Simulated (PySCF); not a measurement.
## Electronic structure of C$_{6}$H$_{10}$NSi (SMILES [C]#C/C=C(\C)[SiH2]NC) (doublet) in real space

```yaml
atoms:
  - { symbol: C, position_ang: [3.5768, 0.6219, 1.7044] }
  - { symbol: C, position_ang: [2.4438, 0.3931, 1.3487] }
  - { symbol: C, position_ang: [1.2649, -0.1724, 0.8027] }
  - { symbol: C, position_ang: [0.8567, 0.0175, -0.4569] }
  - { symbol: C, position_ang: [1.6932, 0.7294, -1.4687] }
  - { symbol: Si, position_ang: [-0.8245, -0.6298, -1.0483] }
  - { symbol: N, position_ang: [-1.8084, -0.9166, 0.3306] }
  - { symbol: C, position_ang: [-2.1921, 0.1001, 1.2842] }
  - { symbol: H, position_ang: [0.6806, -0.7541, 1.5038] }
  - { symbol: H, position_ang: [1.1607, 1.5950, -1.8619] }
  - { symbol: H, position_ang: [2.6374, 1.0533, -1.0345] }
  - { symbol: H, position_ang: [1.9009, 0.0673, -2.3091] }
  - { symbol: H, position_ang: [-1.3368, 0.3702, -2.0022] }
  - { symbol: H, position_ang: [-0.6924, -1.9439, -1.6796] }
  - { symbol: H, position_ang: [-2.5149, -1.6322, 0.2539] }
  - { symbol: H, position_ang: [-2.3672, -0.3511, 2.2635] }
  - { symbol: H, position_ang: [-1.3866, 0.8256, 1.3739] }
  - { symbol: H, position_ang: [-3.1008, 0.6331, 0.9838] }
```

Geometry: GFN2-xTB.

Method: UKS B3LYP, pcH-1 on C H N Si, non-relativistic, mean-field spin-orbit, GIAO in PySCF.

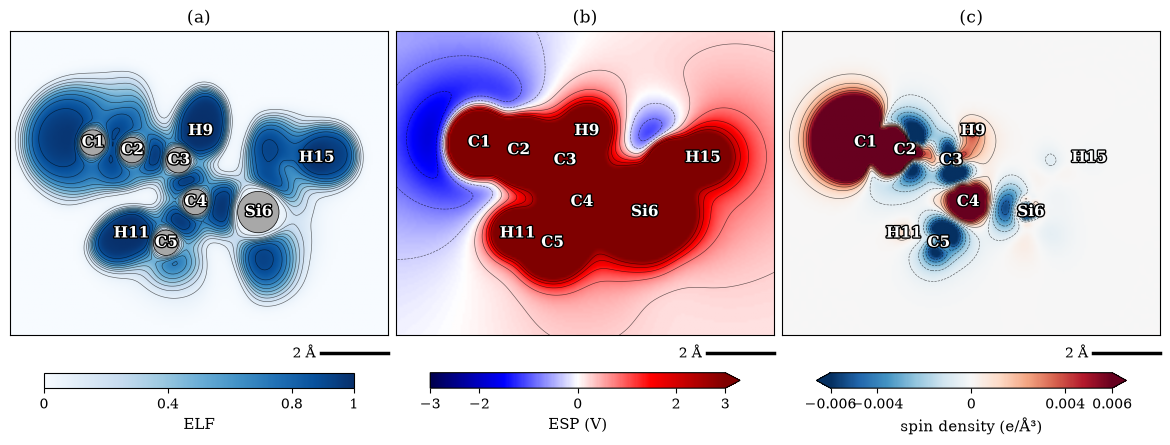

Figure 1. (a) ELF; (b) molecular electrostatic potential; (c) spin density (α minus β) on the plane of atoms C5, C4 and Si6. Grey discs cover the atomic cores in the ELF map.

Read the bonding off the picture.

Answer. The section cuts through C, Si and H sites.
C–C (1.21 Å): the ELF peaks at about 0.90 between the atoms; a short, multiple covalent bond.
C–Si (1.90 Å): the ELF peaks at about 1 between the atoms; localised, covalent bonding.
C–C (1.34 Å): the ELF peaks at about 0.95 between the atoms (a multiple bond).
C–H (1.08 Å): the ELF climbs to about 1 towards the hydrogen, as it does in any bond to H: an ordinary covalent bond to hydrogen.
The ELF also peaks beside N7 and C1, away from the bonds: non-bonding electrons, paired or unpaired.
The unpaired spin (1 electron) lies mostly on C1 (about 0.5), C2 (about 0.2) and C4 (about 0.2), in electrons by Hirshfeld's partition.
In this plane, outside the dense part of the molecule, the potential is most negative (−1.8 V) near C1.

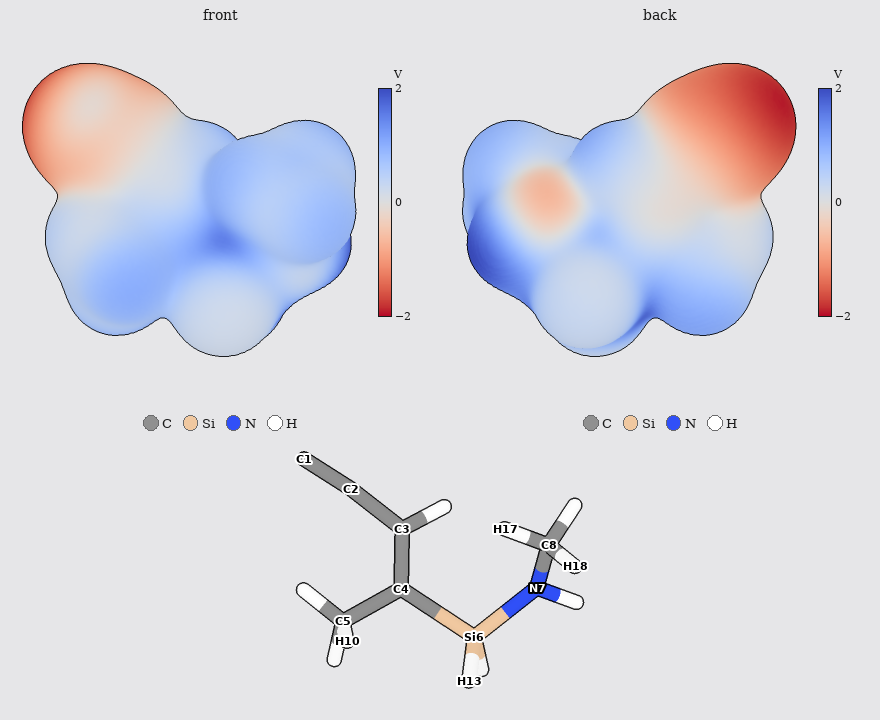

Figure 2. The molecular electrostatic potential painted on the density surface at 0.002 e/bohr³, seen from the front and from behind; the colour scale runs from red (negative) to blue (positive). The bare structure is drawn below in the same view.

Which sites attract a positive test charge, and which a negative one?

Answer. A positive charge is drawn to the negative regions and a negative charge to the positive ones. The most negative region (about −1.9 V) lies over C1, the most positive (about +1.9 V) over H15.

The PySCF run behind this (18 atoms in its input) took 62 s (wall time) on one thread of AMD EPYC 9R45, with a peak memory of 1.1 GiB. The host was shared with other jobs, which can slow a run.
